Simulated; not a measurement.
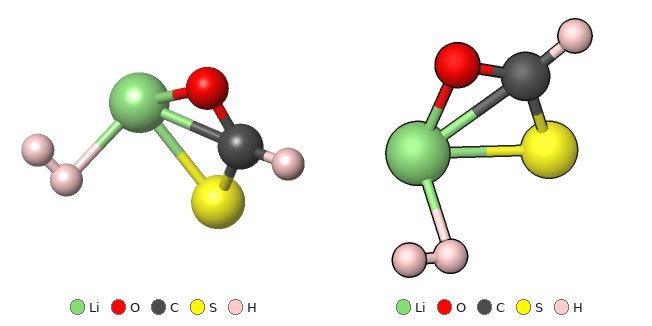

The same structure drawn twice, from different directions.

Computed geometry: PBE-D4/def2-SVP optimisation. No frequency run is at hand to confirm it as a minimum.

> Count the atoms of each element.

CH3LiOS, 7 atoms: 1 carbon, 3 hydrogen, 1 lithium, 1 oxygen and 1 sulfur.

> How many atoms are distinct by symmetry?

7: 1 Li, 1 O, 1 C, 1 S, 1 H, 1 H, 1 H.

> What is the point group of this geometry?

C1.

Timing: the calculation behind this (7 atoms in its input) took 60 s (wall time) on 2 threads of Arm Neoverse V1. The host was shared with other jobs. The program was a development build.
